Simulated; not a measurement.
## BNH₅OF: geometry relaxation

- system: BNH₅OF
- method: RKS PBE-D4/6-31G*

The input holds or restrains some coordinates. It belongs to a series of runs on one base structure; here: pulled along the bonds that form and break, towards end B. Figures and captions count atoms from 1; the log counts them from 0 in places.

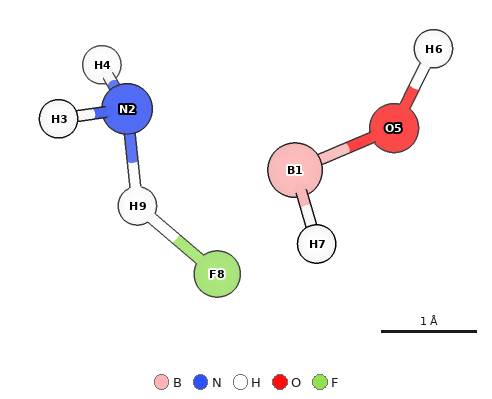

Fig. 1: The starting structure (ball-and-stick view, seen at a tilt; atoms are numbered from 1 in the order of the input). Bond lengths as drawn: B–H 1.19 Å, B–O 1.41 Å, F–H 1.11 Å, H–N 1.06 to 1.15 Å and H–O 1.01 Å.

The input
```yaml
crystal:
  periodic: [false, false, false]
  atoms:
    - { symbol: B, position_ang: [0.0, 0.0, 0.0] }
    - { symbol: "N", position_ang: [0.0, 0.0, 1.9] }
    - { symbol: H, position_ang: [-0.877, -0.2713, 2.43] }
    - { symbol: H, position_ang: [0.877, 0.2713, 2.43] }
    - { symbol: O, position_ang: [1.2211, 0.0, -0.705] }
    - { symbol: H, position_ang: [1.5209, -0.9519, -0.8599] }
    - { symbol: H, position_ang: [-1.0305, 0.0, -0.595] }
    - { symbol: F, position_ang: [-0.2026, 1.5239, 0.5108] }
    - { symbol: H, position_ang: [-0.1429, 1.0745, 1.5229] }
basis:
  gaussian: { orbitals: "6-31G*" }
hamiltonian:
  xc: pbe
  dispersion: d4
relax:
  f_tol: 0.15
  max_steps: 25
  restrain:
    - { distance: [0, 7], at: 1.32, k: 30.0 }
    - { distance: [8, 1], at: 1.06, k: 30.0 }
    - { distance: [0, 1], at: 2.75, k: 30.0 }
    - { distance: [8, 7], at: 2.12, k: 30.0 }
```

Machine: 1 thread of Arm Neoverse V2, 24 GiB of memory available, shared host.

Run as:
```bash
dft run input.yaml --threads 1 --pin off --max-ram 2048MiB --backend cpu --events-out ev --progress --plain --runs-dir out
```

Output
```
The last accepted step is kept in [file] (removed where the run ends without a failure and the disk answers)
Engine: dft, aarch64-unknown-linux-gnu
Functional definition: PBE
  parameter kappa = 0.804
  parameter beta = 0.06672455060314922
  exchange = pbe_x(kappa = kappa, mu = beta*pi^2/3)
  correlation = pbe_c(beta = beta)
816 factors; their error is unknown
mean field evaluation 1: about -6994.1000 eV, gradient 7.2e1 eV
mean field evaluation 2: about -6970.3681 eV, gradient 1.3e2 eV
mean field evaluation 4: about -7003.3305 eV, gradient 7.5e0 eV
mean field evaluation 8: about -7003.4275 eV, gradient 4.9e-2 eV
mean field evaluation 16: about -7003.3775 eV, gradient 1.1e-5 eV
mean field -7003.37746737 eV, -257.3693748661 hartree, gradient 1.1e-5 eV, S^2 0.000000; 0 other end points of the search recorded, 0 dependent functions left out
the calculation of the forces begins
reference -7003.37748919 eV, -257.3693756680 hartree; 17, 17 occupied and 53, 53 virtual orbitals, 816 factors
relax step   1: F+E_penalty+E_count = -7003.48555526 eV  Δ(F+E_penalty+E_count) = +0.000e0 eV  max|allowed force component| = 4.695e0 eV/Å  E_restraint = 27.63431753 eV  max|allowed force component, restraints' pulls added| = 3.521e1 eV/Å  Δτ_max = 0.0000 Å  (26 SCF iters, accepted)
  distance B 0 - F 7 = 1.6199 Å
  distance H 8 - N 1 = 1.1477 Å
  distance B 0 - N 1 = 1.9000 Å
  distance H 8 - F 7 = 1.1090 Å
these checks for a lower state are left out or cut short: starts, cluster_reference, orbital_swaps, neighbouring_geometries, increment
816 factors; their error is unknown
mean field -7004.38587765 eV, -257.4064332602 hartree, gradient 9.4e-6 eV, S^2 0.000000; 0 other end points of the search recorded, 0 dependent functions left out
the calculation of the forces begins
reference -7004.38590026 eV, -257.4064340912 hartree; 17, 17 occupied and 53, 53 virtual orbitals, 816 factors
relax step   2: F+E_penalty+E_count = -7004.49212717 eV  Δ(F+E_penalty+E_count) = -1.007e0 eV  max|allowed force component| = 3.987e0 eV/Å  E_restraint = 12.11633809 eV  max|allowed force component, restraints' pulls added| = 2.244e1 eV/Å  Δτ_max = 0.1948 Å  (33 SCF iters, accepted)
  distance B 0 - F 7 = 1.5310 Å
  distance H 8 - N 1 = 1.1045 Å
  distance B 0 - N 1 = 2.2016 Å
  distance H 8 - F 7 = 1.4414 Å
these checks for a lower state are left out or cut short: starts, cluster_reference, orbital_swaps, neighbouring_geometries, increment
816 factors; their error is unknown
mean field evaluation 32: about -7004.9751 eV, gradient 6.2e-6 eV
mean field -7004.97507129 eV, -257.4280857274 hartree, gradient 6.2e-6 eV, S^2 0.000000; 0 other end points of the search recorded, 0 dependent functions left out
the calculation of the forces begins
reference -7004.97509456 eV, -257.4280865823 hartree; 17, 17 occupied and 53, 53 virtual orbitals, 816 factors
relax step   3: F+E_penalty+E_count = -7005.07984683 eV  Δ(F+E_penalty+E_count) = -5.877e-1 eV  max|allowed force component| = 3.410e0 eV/Å  E_restraint = 2.90364605 eV  max|allowed force component, restraints' pulls added| = 1.029e1 eV/Å  Δτ_max = 0.1944 Å  (33 SCF iters, accepted)
  distance B 0 - F 7 = 1.3997 Å
  distance H 8 - N 1 = 1.0194 Å
  distance B 0 - N 1 = 2.4649 Å
  distance H 8 - F 7 = 1.7971 Å
these checks for a lower state are left out or cut short: starts, cluster_reference, orbital_swaps, neighbouring_geometries, increment
816 factors; their error is unknown
mean field -7005.45942081 eV, -257.4458852437 hartree, gradient 6.3e-6 eV, S^2 0.000000; 0 other end points of the search recorded, 0 dependent functions left out
the calculation of the forces begins
reference -7005.45944489 eV, -257.4458861286 hartree; 17, 17 occupied and 53, 53 virtual orbitals, 816 factors
relax step   4: F+E_penalty+E_count = -7005.56132430 eV  Δ(F+E_penalty+E_count) = -4.815e-1 eV  max|allowed force component| = 2.478e0 eV/Å  E_restraint = 0.13148939 eV  max|allowed force component, restraints' pulls added| = 2.197e0 eV/Å  Δτ_max = 0.1949 Å  (34 SCF iters, accepted)
  distance B 0 - F 7 = 1.3226 Å
  distance H 8 - N 1 = 1.0233 Å
  distance B 0 - N 1 = 2.6866 Å
  distance H 8 - F 7 = 2.0617 Å
these checks for a lower state are left out or cut short: starts, cluster_reference, orbital_swaps, neighbouring_geometries, increment
816 factors; their error is unknown
mean field -7005.92319332 eV, -257.4629285693 hartree, gradient 1.5e-5 eV, S^2 0.000000; 0 other end points of the search recorded, 0 dependent functions left out
the calculation of the forces begins
reference -7005.92321774 eV, -257.4629294667 hartree; 17, 17 occupied and 53, 53 virtual orbitals, 816 factors
relax step   5: F+E_penalty+E_count = -7006.02214041 eV  Δ(F+E_penalty+E_count) = -4.608e-1 eV  max|allowed force component| = 2.420e0 eV/Å  E_restraint = 0.03047902 eV  max|allowed force component, restraints' pulls added| = 2.345e0 eV/Å  Δτ_max = 0.1980 Å  (27 SCF iters, accepted)
  distance B 0 - F 7 = 1.3552 Å
  distance H 8 - N 1 = 1.0587 Å
  distance B 0 - N 1 = 2.7479 Å
  distance H 8 - F 7 = 2.1480 Å
these checks for a lower state are left out or cut short: starts, cluster_reference, orbital_swaps, neighbouring_geometries, increment
816 factors; their error is unknown
mean field -7006.05958075 eV, -257.4679407147 hartree, gradient 7.5e-6 eV, S^2 0.000000; 0 other end points of the search recorded, 0 dependent functions left out
the calculation of the forces begins
reference -7006.05960481 eV, -257.4679415991 hartree; 17, 17 occupied and 53, 53 virtual orbitals, 816 factors
relax step   6: F+E_penalty+E_count = -7006.15901236 eV  Δ(F+E_penalty+E_count) = -1.369e-1 eV  max|allowed force component| = 1.210e0 eV/Å  E_restraint = 0.04096151 eV  max|allowed force component, restraints' pulls added| = 2.032e0 eV/Å  Δτ_max = 0.1376 Å  (33 SCF iters, accepted)
  distance B 0 - F 7 = 1.3610 Å
  distance H 8 - N 1 = 1.0546 Å
  distance B 0 - N 1 = 2.7681 Å
  distance H 8 - F 7 = 2.1463 Å
these checks for a lower state are left out or cut short: starts, cluster_reference, orbital_swaps, neighbouring_geometries, increment
816 factors; their error is unknown
mean field evaluation 64: about -7006.1154 eV, gradient 6.8e-6 eV
mean field -7006.11544553 eV, -257.4699937075 hartree, gradient 6.8e-6 eV, S^2 0.000000; 0 other end points of the search recorded, 0 dependent functions left out
the calculation of the forces begins
reference -7006.11546891 eV, -257.4699945667 hartree; 17, 17 occupied and 53, 53 virtual orbitals, 816 factors
relax step   7: F+E_penalty+E_count = -7006.21441994 eV  Δ(F+E_penalty+E_count) = -5.541e-2 eV  max|allowed force component| = 8.459e-1 eV/Å  E_restraint = 0.00888920 eV  max|allowed force component, restraints' pulls added| = 9.023e-1 eV/Å  Δτ_max = 0.2000 Å  (33 SCF iters, accepted)
  distance B 0 - F 7 = 1.3310 Å
  distance H 8 - N 1 = 1.0405 Å
  distance B 0 - N 1 = 2.7426 Å
  distance H 8 - F 7 = 2.1260 Å
these checks for a lower state are left out or cut short: starts, cluster_reference, orbital_swaps, neighbouring_geometries, increment
816 factors; their error is unknown
mean field -7006.13579587 eV, -257.4707415687 hartree, gradient 2.2e-5 eV, S^2 0.000000; 0 other end points of the search recorded, 0 dependent functions left out
the calculation of the forces begins
reference -7006.13581936 eV, -257.4707424320 hartree; 17, 17 occupied and 53, 53 virtual orbitals, 816 factors
relax step   8: F+E_penalty+E_count = -7006.23476213 eV  Δ(F+E_penalty+E_count) = -2.034e-2 eV  max|allowed force component| = 6.853e-1 eV/Å  E_restraint = 0.01288535 eV  max|allowed force component, restraints' pulls added| = 6.791e-1 eV/Å  Δτ_max = 0.1671 Å  (26 SCF iters, accepted)
  distance B 0 - F 7 = 1.3443 Å
  distance H 8 - N 1 = 1.0442 Å
  distance B 0 - N 1 = 2.7475 Å
  distance H 8 - F 7 = 2.1237 Å
these checks for a lower state are left out or cut short: starts, cluster_reference, orbital_swaps, neighbouring_geometries, increment
816 factors; their error is unknown
mean field -7006.15817274 eV, -257.4715639035 hartree, gradient 5.8e-6 eV, S^2 0.000000; 0 other end points of the search recorded, 0 dependent functions left out
the calculation of the forces begins
reference -7006.15819636 eV, -257.4715647715 hartree; 17, 17 occupied and 53, 53 virtual orbitals, 816 factors
relax step   9: F+E_penalty+E_count = -7006.25699345 eV  Δ(F+E_penalty+E_count) = -2.223e-2 eV  max|allowed force component| = 5.550e-1 eV/Å  E_restraint = 0.01146165 eV  max|allowed force component, restraints' pulls added| = 6.786e-2 eV/Å  Δτ_max = 0.0846 Å  (27 SCF iters, accepted)
  distance B 0 - F 7 = 1.3376 Å
  distance H 8 - N 1 = 1.0403 Å
  distance B 0 - N 1 = 2.7439 Å
  distance H 8 - F 7 = 2.1252 Å
816 factors; their error is unknown
mean field evaluation 96: about -7006.1582 eV, gradient 3.7e-5 eV
```

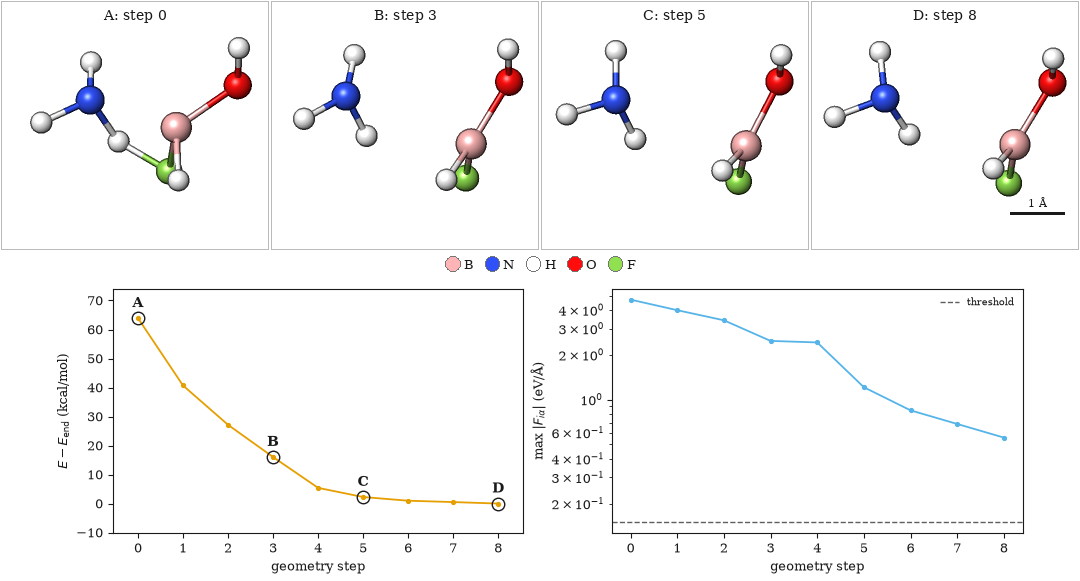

Fig. 2: Frames of the restrained relaxation (ball-and-stick view, seen at a tilt) above the curves, on which the letters mark them (the first geometry is step 0 here and step 1 in the log).

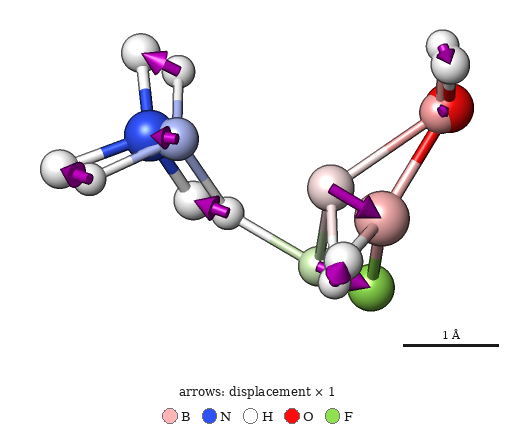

Fig. 3: Start (faint) and end (solid) with the displacements as pink arrows, at true length (ball-and-stick view, seen at a tilt). The two geometries are laid on each other by the best rigid fit. The atom that moves furthest after the best rigid fit is B1 (0.63 Å). Largest moves by element: B 0.63 Å, F 0.63 Å, H 0.46 Å, N 0.32 Å, O 0.11 Å. Distances before and after: F8–H9 1.109 → 2.125 Å, B1–F8 1.620 → 1.338 Å, N2–H9 1.148 → 1.040 Å, B1–O5 1.410 → 1.365 Å. Among the angles that change: H7–B1–F8 92.8° → 119.4°, H4–N2–H9 91.6° → 106.2°, H3–N2–H4 120.0° → 106.9°. The energy falls by 63.9 kcal/mol in 8 geometry steps. Largest force component: 4.7 eV/Å at the start, 0.56 eV/Å at the end. (Atoms are counted from 1 in the order of the input.)

```
mean field -7006.15817274 eV, -257.4715639035 hartree, gradient 1.6e-5 eV, S^2 0.000000; 1 other end points of the search recorded, 0 dependent functions left out
the calculation of the forces begins
reference -7006.15819636 eV, -257.4715647715 hartree; 17, 17 occupied and 53, 53 virtual orbitals, 816 factors
Total energy: -7006.25701707 eV, -257.4751963656 hartree
Atom 0 at     0.019372     0.387097    -0.504060 Å, force     0.053573    -0.555016    -0.007294 eV/Å
Atom 1 at    -0.048913     0.013391     2.213435 Å, force    -0.072196     0.547819    -0.394348 eV/Å
Atom 2 at    -0.826315    -0.182487     2.851321 Å, force    -0.034847    -0.013374     0.066146 eV/Å
Atom 3 at     0.811429    -0.040101     2.767156 Å, force     0.039992    -0.006541     0.046196 eV/Å
Atom 4 at     1.316252     0.037064    -0.746754 Å, force     0.036308     0.041121    -0.016798 eV/Å
Atom 5 at     1.361853    -0.895525    -1.025349 Å, force    -0.006843    -0.029197    -0.009951 eV/Å
Atom 6 at    -0.924144    -0.325568    -0.750243 Å, force     0.017017     0.026359     0.004122 eV/Å
Atom 7 at    -0.195554     1.643856    -0.099609 Å, force    -0.092480     0.534294     0.017542 eV/Å
Atom 8 at    -0.147979     1.008772     1.927903 Å, force     0.059477    -0.545465     0.294384 eV/Å
Dipole moment:     0.005846    -0.245848     0.287111 e Å
```

Trajectory as extended XYZ (Å, eV, eV/Å), 9 frames, from step=1 to step=9
```
9
Properties=species:S:1:pos:R:3:forces:R:3 step=1 energy=-7003.48556
B     0.0000    0.0000    0.0000    0.7156   3.1241   1.1886
N     0.0000    0.0000    1.9000    0.0893  -1.1934   0.8348
H    -0.8770   -0.2713    2.4300    1.6639  -0.0431  -0.1627
H     0.8770    0.2713    2.4300   -0.9663  -1.6569  -0.0724
O     1.2211    0.0000   -0.7050    0.0192  -2.0326   0.9354
H     1.5209   -0.9519   -0.8599   -0.4153   1.3226   0.0357
H    -1.0305    0.0000   -0.5950   -0.6743  -1.6270   0.1870
F    -0.2026    1.5239    0.5108    0.1653   3.3185  -4.6953
H    -0.1429    1.0745    1.5229   -0.5973  -1.2123   1.7487
9
Properties=species:S:1:pos:R:3:forces:R:3 step=2 energy=-7004.49213
B    -0.0071    0.1058   -0.1425    0.8927   3.9866   0.8420
N     0.0007   -0.0066    2.0563    0.0167   2.2637  -3.1576
H    -0.8782   -0.2832    2.4726    0.3674  -0.3309   1.2902
H     0.8893    0.2498    2.4730    0.1417  -1.3416   1.4546
O     1.2485   -0.0069   -0.7194   -0.1292  -1.2652   0.7753
H     1.5144   -0.9505   -0.8589   -0.2770   0.5882  -0.1293
H    -1.0590   -0.0265   -0.6186   -1.0208  -1.8426  -0.2014
F    -0.1953    1.5536    0.3184    0.5958  -0.2552  -1.6829
H    -0.1472    1.0110    1.6529   -0.5874  -1.8030   0.8092
9
Properties=species:S:1:pos:R:3:forces:R:3 step=3 energy=-7005.07985
B    -0.0089    0.2297   -0.2922    0.4149   2.6162   0.4005
N     0.0023    0.0029    2.1622    0.0066   1.6091  -3.4100
H    -0.8797   -0.2916    2.5054   -0.2482  -0.8392   1.8888
H     0.9022    0.2307    2.5103    0.9804  -1.3256   2.1293
O     1.2646   -0.0166   -0.7182    0.2034  -0.5274   0.3443
H     1.5062   -0.9505   -0.8606   -0.2962   0.0065  -0.1494
H    -1.0815   -0.0616   -0.6277   -0.8018  -1.8384  -0.3175
F    -0.1770    1.5532    0.1309    0.5433   0.1687  -0.4403
H    -0.1622    0.9503    1.8237   -0.8023   0.1300  -0.4457
9
Properties=species:S:1:pos:R:3:forces:R:3 step=4 energy=-7005.56132
B    -0.0076    0.3493   -0.4461   -0.0055  -0.8091   0.2246
N    -0.0013    0.0167    2.2199   -0.0526   1.8656  -2.4785
H    -0.8772   -0.3386    2.5697    0.5460  -0.6803   1.4548
H     0.9338    0.1701    2.5780   -0.1740  -1.2974   1.4238
O     1.2852   -0.0241   -0.7110   -0.0914   0.1913   0.0063
H     1.4833   -0.9597   -0.8677   -0.3966  -0.2109  -0.1248
H    -1.0993   -0.1422   -0.6331    0.4371  -0.7521  -0.2817
F    -0.1408    1.5948   -0.0213    0.1120   1.7506   0.0929
H    -0.2101    0.9802    1.9454   -0.3749  -0.0577  -0.3174
9
Properties=species:S:1:pos:R:3:forces:R:3 step=5 energy=-7006.02214
B     0.0248    0.3815   -0.4556   -0.5338   0.1430  -0.0987
N    -0.0313    0.0314    2.2694   -1.4815   1.6363  -2.4203
H    -0.8397   -0.3532    2.7636    0.7446   0.0384   0.5363
H     0.8886    0.0853    2.6517    0.4957  -0.3638   1.1172
O     1.2843   -0.0080   -0.7619    0.6408  -0.0797   0.0534
H     1.4225   -0.9541   -0.9470   -0.3512   0.0234  -0.0135
H    -1.0068   -0.2202   -0.6646    0.2438  -0.1852   0.1069
F    -0.1037    1.6892   -0.1236    0.0127   0.0583   0.0456
H    -0.2726    0.9946    1.9019    0.2288  -1.2706   0.6731
9
Properties=species:S:1:pos:R:3:forces:R:3 step=6 energy=-7006.15901
B     0.0037    0.3909   -0.5377    0.2836  -0.0261   1.0691
N    -0.0482    0.0683    2.2111    0.4291   1.0576  -0.8481
H    -0.8114   -0.2898    2.7776    0.0275  -0.0436   0.4688
H     0.8756   -0.0172    2.6771   -0.7848   0.0783  -0.0240
O     1.3014   -0.0048   -0.7029    0.0653  -0.0150  -0.2994
H     1.3946   -0.9396   -0.9785   -0.2311   0.2239   0.0382
H    -0.9611   -0.3047   -0.7399    0.0053   0.1239  -0.2380
F    -0.1583    1.6586   -0.0699   -0.0840  -0.1890  -0.5994
H    -0.2304    1.0847    1.9970    0.2892  -1.2099   0.4329
9
Properties=species:S:1:pos:R:3:forces:R:3 step=7 energy=-7006.21442
B     0.0606    0.4068   -0.4996   -0.8459  -0.4636  -0.1345
N    -0.0866   -0.0063    2.2077   -0.0711   0.5088  -0.3840
H    -0.7975   -0.1637    2.9323    0.0541   0.0210  -0.0371
H     0.8289   -0.0697    2.6636    0.0184   0.0235   0.0736
O     1.3424    0.0579   -0.7455    0.4105  -0.2073   0.0599
H     1.2910   -0.8950   -0.9468    0.3398  -0.0947  -0.1204
H    -0.8704   -0.3173   -0.7507   -0.0168  -0.0906   0.0163
F    -0.2156    1.6528   -0.1219    0.0717   0.8386   0.1535
H    -0.1869    0.9810    1.8949    0.0394  -0.5357   0.3726
9
Properties=species:S:1:pos:R:3:forces:R:3 step=8 energy=-7006.23476
B     0.0215    0.3967   -0.5125   -0.1398  -0.2018   0.1912
N    -0.0134    0.0178    2.2085    0.0555   0.4466   0.1635
H    -0.8290   -0.2464    2.7959    0.5001   0.2080  -0.1910
H     0.8380    0.0039    2.8133   -0.6791   0.0068  -0.3494
O     1.3117    0.0282   -0.7302    0.1364  -0.1499  -0.1167
H     1.3126   -0.9153   -0.9848    0.1201   0.0738  -0.0067
H    -0.9214   -0.3077   -0.7735   -0.0494  -0.0017   0.0026
F    -0.1996    1.6578   -0.1027   -0.0246   0.3036  -0.0850
H    -0.1543    1.0114    1.9198    0.0807  -0.6853   0.3916
9
Properties=species:S:1:pos:R:3:forces:R:3 step=9 energy=-7006.25699
B     0.0194    0.3871   -0.5041    0.0536  -0.5550  -0.0073
N    -0.0489    0.0134    2.2134   -0.0722   0.5478  -0.3943
H    -0.8263   -0.1825    2.8513   -0.0348  -0.0134   0.0661
H     0.8114   -0.0401    2.7672    0.0400  -0.0065   0.0462
O     1.3163    0.0371   -0.7468    0.0363   0.0411  -0.0168
H     1.3619   -0.8955   -1.0253   -0.0068  -0.0292  -0.0100
H    -0.9241   -0.3256   -0.7502    0.0170   0.0264   0.0041
F    -0.1956    1.6439   -0.0996   -0.0925   0.5343   0.0175
H    -0.1480    1.0088    1.9279    0.0595  -0.5455   0.2944
```

Key numbers

| quantity | value |
| --- | --- |
| outcome | converged under the restraints of the input |
| total energy | −7006.2570 eV |
| mean-field energy | −7006.1582 eV |
| largest force (length of the vector) at the end, held atoms and coordinates included | 0.679 eV/Å |
| wall time | 19 s |
| peak memory | 0.15 GiB |
